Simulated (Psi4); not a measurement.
# M06-L/def2-SVPD run of HNO3 (nitric acid)

What is the vertical ionisation energy of HNO3 (nitric acid) at M06-L/def2-SVPD? Input form: a Python script.

Program for the calculation: Psi4 1.11.

2 further runs of the same task are left out: 1 that didn't finish, 1 set aside as unsound or not needed.

### 1 The structure to begin with

The species is HNO3 (5 atoms), meant as a singlet with charge 0. SMILES: `O=[N+]([O-])O`. The shape is that of a PBE0-D4/def2-TZVP optimisation. This is one conformer, not always the lowest.

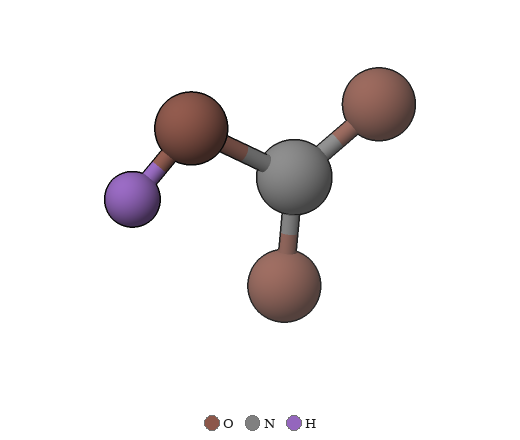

Viewed from a chosen angle; oxygen brown, nitrogen grey, hydrogen purple.

### 2 Energy and gradient at M06-L/def2-SVPD

File hno3.xyz:

```xyz
5
HNO3
O      1.317870    -0.315800     0.746500
N      0.253090    -0.279730     0.226190
O     -0.596440    -1.123960     0.141450
O     -0.044080     0.932950    -0.373960
H     -0.930440     0.786540    -0.740170
```

File job.py:

```python
import psi4

psi4.set_memory('2200 MB')
psi4.set_num_threads(1)
psi4.set_output_file('run.log', False)

with open('hno3.xyz') as f:
    atoms = ''.join(f.readlines()[2:])
molecule = psi4.geometry('0 1\n' + atoms + 'symmetry c1\nno_reorient\nno_com')

options = {'puream': True, 'e_convergence': 1e-09, 'd_convergence': 1e-08, 'scf_type': 'pk', 'dft_radial_points': 99, 'dft_spherical_points': 590}
psi4.set_options(options)

e_tot, wfn = psi4.gradient("m06-l/def2-SVPD", return_wfn=True)
print('gradient / Eh bohr^-1')
print(e_tot.np.round(6))
print(f'energy = {wfn.energy():.10f} Eh')
for k, v in sorted(psi4.core.scalar_variables().items()):
    print(f'{k:45s} {v:18.10f}')
```

Run with:

```sh
$ python job.py
```

run.log:

```text
[...]
  Running in c1 symmetry.
[...]
  Nuclear repulsion =  127.635963317852998
[...]
  Multiplicity = 1
[...]
  Nalpha       = 16
  Nbeta        = 16
[...]
    Number of basis functions: 97
[...]
   @RKS iter   1:  -280.45434021773156    1.16425e-01   8.22063e-03 DIIS/ADIIS
[...]
   @RKS iter  11:  -280.67048096614832   -7.56017e-12   7.22764e-09 DIIS
[...]
    Orbital Energies [Eh]
    ---------------------
    Doubly Occupied:
       1A    -19.085317     2A    -19.052993     3A    -19.051762
       4A    -14.498704     5A     -1.275180     6A     -1.091374
       7A     -1.064279     8A     -0.682896     9A     -0.570834
      10A     -0.570188    11A     -0.530133    12A     -0.458212
      13A     -0.356768    14A     -0.338321    15A     -0.334512
      16A     -0.301116
[...]
  @RKS Final Energy:  -280.67048096614832
   => Energetics <=
    Nuclear Repulsion Energy =            127.6359633178529975
    One-Electron Energy =                -636.7996460854537872
    Two-Electron Energy =                 261.3876807190090972
    DFT Exchange-Correlation Energy =     -32.8944789175566399
    Empirical Dispersion Energy =           0.0000000000000000
    VV10 Nonlocal Energy =                  0.0000000000000000
    Total Energy =                       -280.6704809661483182
[...]
 Multipole Moments:
 ------------------------------------------------------------------------------------
     Multipole            Electronic (a.u.)      Nuclear  (a.u.)        Total (a.u.)
 ------------------------------------------------------------------------------------
 L = 1.  Multiply by 2.5417464519 to convert [e a0] to [Debye]
 Dipole X            :        -12.4905714           11.8296666           -0.6609048
 Dipole Y            :         10.3016231           -9.8758032            0.4258199
 Dipole Z            :         -9.8392530            9.3637441           -0.4755089
 Magnitude           :                                                    0.9188179
[...]
  -Total Gradient:
     Atom            X                  Y                   Z
    ------   -----------------  -----------------  -----------------
       1       -0.012853923831    -0.000182989098    -0.006036381739
       2        0.000845186872     0.002709774019    -0.000647536274
       3        0.008426027390     0.008198134238     0.000915554940
       4        0.001630145593    -0.009194052119     0.004258098904
       5        0.001948996481    -0.001537589051     0.001511102735
[...]
```

Standard output:

```text
gradient / Eh bohr^-1
[[-0.012854 -0.000183 -0.006036]
 [ 0.000845  0.00271  -0.000648]
 [ 0.008426  0.008198  0.000916]
 [ 0.00163  -0.009194  0.004258]
 [ 0.001949 -0.001538  0.001511]]
energy = -280.6704809661 Eh
CURRENT ENERGY                                   -280.6704809661
CURRENT REFERENCE ENERGY                         -280.6704809661
DD SOLVATION ENERGY                                 0.0000000000
DFT FUNCTIONAL TOTAL ENERGY                      -280.6704809661
DFT TOTAL ENERGY                                 -280.6704809661
DFT VV10 ENERGY                                     0.0000000000
DFT XC ENERGY                                     -32.8944789176
GRID ELECTRONS ALPHA                               15.9999999590
GRID ELECTRONS BETA                                15.9999999590
GRID ELECTRONS TOTAL                               31.9999999181
NUCLEAR REPULSION ENERGY                          127.6359633179
ONE-ELECTRON ENERGY                              -636.7996460855
PCM POLARIZATION ENERGY                             0.0000000000
PE ENERGY                                           0.0000000000
SCF ITERATION ENERGY                             -280.6704809661
SCF ITERATIONS                                     11.0000000000
SCF TOTAL ENERGY                                 -280.6704809661
TWO-ELECTRON ENERGY                               261.3876807190
XC GRID RADIAL POINTS                              99.0000000000
XC GRID SPHERICAL POINTS                          590.0000000000
XC GRID TOTAL POINTS                           282433.0000000000
```

It took 26 s on 1 thread of Intel Xeon 6975P-C (Granite Rapids), shared host; peak memory 1 GiB.

### 3 The doublet cation, same level

hno3.xyz is that of step 2.

File calc.py:

```python
import psi4

psi4.set_memory(2200000000)
psi4.set_num_threads(1)
psi4.set_output_file('hno3.out', False)

with open('hno3.xyz') as f:
    atoms = ''.join(f.readlines()[2:])
geom = psi4.geometry('1 2\n' + atoms + 'symmetry c1\nno_reorient\nno_com')

psi4.set_options({
    'reference': 'uks',
    'puream': True,
    'e_convergence': 1e-09,
    'd_convergence': 1e-08,
    'scf_type': 'pk',
    'dft_radial_points': 99,
    'dft_spherical_points': 590,
    'maxiter': 100,
})

e = psi4.gradient("m06-l/def2-SVPD", molecule=geom)
print('gradient / Eh bohr^-1')
print(e.np.round(6))
for k, v in sorted(psi4.core.scalar_variables().items()):
    print(f'{k:45s} {v:18.10f}')
```

Run with:

```sh
$ python calc.py
```

hno3.out:

```text
[...]
  Running in c1 symmetry.
[...]
  Nuclear repulsion =  127.635963317852998
[...]
  Multiplicity = 2
[...]
  Nalpha       = 16
  Nbeta        = 15
[...]
    Number of basis functions: 97
[...]
   @UKS iter   1:  -280.07495290178076    4.95812e-01   6.51438e-03 DIIS/ADIIS
[...]
   @UKS iter  16:  -280.21843466598312   -1.27329e-11   8.89006e-09 DIIS
[...]
   @S^2 Observed:                7.577228324E-01
[...]
    Orbital Energies [Eh]
    ---------------------
    Alpha Occupied:
       1A    -19.454073     2A    -19.436393     3A    -19.392386
       4A    -14.826686     5A     -1.625193     6A     -1.458176
       7A     -1.374247     8A     -0.992247     9A     -0.917576
      10A     -0.894435    11A     -0.870064    12A     -0.772570
      13A     -0.688506    14A     -0.685113    15A     -0.681867
      16A     -0.650830
    Alpha Virtual:
      17A     -0.438005    18A     -0.274990    19A     -0.216034
      20A     -0.152484    21A     -0.113549    22A     -0.106401
      23A     -0.101792    24A     -0.075533    25A     -0.059065
[...]
  @UKS Final Energy:  -280.21843466598312
   => Energetics <=
    Nuclear Repulsion Energy =            127.6359633178529975
    One-Electron Energy =                -626.1783083483003338
    Two-Electron Energy =                 250.7859622230521381
    DFT Exchange-Correlation Energy =     -32.4620518585879054
    Empirical Dispersion Energy =           0.0000000000000000
    VV10 Nonlocal Energy =                  0.0000000000000000
    Total Energy =                       -280.2184346659831249
[...]
 Multipole Moments:
 ------------------------------------------------------------------------------------
     Multipole            Electronic (a.u.)      Nuclear  (a.u.)        Total (a.u.)
 ------------------------------------------------------------------------------------
 L = 1.  Multiply by 2.5417464519 to convert [e a0] to [Debye]
 Dipole X            :        -12.1507679           11.8296666           -0.3211013
 Dipole Y            :          9.7100750           -9.8758032           -0.1657282
 Dipole Z            :         -9.4537967            9.3637441           -0.0900526
 Magnitude           :                                                    0.3723994
[...]
  -Total Gradient:
     Atom            X                  Y                   Z
    ------   -----------------  -----------------  -----------------
       1       -0.017126504022     0.028271387907    -0.018838869405
       2        0.016443037078    -0.096791057936     0.044423180289
       3        0.000855335825     0.037896033693    -0.013923898512
       4       -0.019354079730     0.039736568442    -0.024231414756
       5        0.019177806559    -0.009103742134     0.012565452530
[...]
```

On the terminal:

```text
gradient / Eh bohr^-1
[[-0.017127  0.028271 -0.018839]
 [ 0.016443 -0.096791  0.044423]
 [ 0.000855  0.037896 -0.013924]
 [-0.019354  0.039737 -0.024231]
 [ 0.019178 -0.009104  0.012565]]
CURRENT ENERGY                                   -280.2184346660
CURRENT REFERENCE ENERGY                         -280.2184346660
DD SOLVATION ENERGY                                 0.0000000000
DFT FUNCTIONAL TOTAL ENERGY                      -280.2184346660
DFT TOTAL ENERGY                                 -280.2184346660
DFT VV10 ENERGY                                     0.0000000000
DFT XC ENERGY                                     -32.4620518586
GRID ELECTRONS ALPHA                               15.9999999541
GRID ELECTRONS BETA                                14.9999999361
GRID ELECTRONS TOTAL                               30.9999998903
NUCLEAR REPULSION ENERGY                          127.6359633179
ONE-ELECTRON ENERGY                              -626.1783083483
PCM POLARIZATION ENERGY                             0.0000000000
PE ENERGY                                           0.0000000000
SCF ITERATION ENERGY                             -280.2184346660
SCF ITERATIONS                                     16.0000000000
SCF TOTAL ENERGY                                 -280.2184346660
TWO-ELECTRON ENERGY                               250.7859622231
XC GRID RADIAL POINTS                              99.0000000000
XC GRID SPHERICAL POINTS                          590.0000000000
XC GRID TOTAL POINTS                           282433.0000000000
```

Run time: 43 s. Hardware: 1 thread of Intel Xeon 6975P-C (Granite Rapids), shared host; peak memory 1 GiB.

### 4 Summary of results

At M06-L/def2-SVPD:

| quantity | value |
| --- | --- |
| singlet HNO3: total energy | -280.67048 Eh |
| singlet HNO3: dipole moment | 2.34 D |
| singlet HNO3: HOMO energy | -8.19 eV |
| singlet HNO3: LUMO energy | -3.02 eV |
| singlet HNO3: HOMO–LUMO gap | 5.17 eV |
| singlet HNO3: largest force on an atom | 0.730 eV/Å |
| doublet cation: total energy | -280.21843 Eh |
| doublet cation: HOMO energy (highest over α and β) | -17.44 eV |
| doublet cation: LUMO energy (lowest over α and β) | -16.34 eV |
| doublet cation: ⟨S²⟩ | 0.758 |
| doublet cation: largest force on an atom | 5.541 eV/Å |
| vertical ionisation energy (to the doublet cation) | 12.301 eV |

The vertical ionisation energy comes to 12.30 eV (284 kcal/mol). The largest force (singlet HNO3) is 0.73 eV/Å: the shape isn't a stationary point for this species at this level. The negative HOMO energy of the first species, 8.19 eV, lies 4.11 eV below that difference.
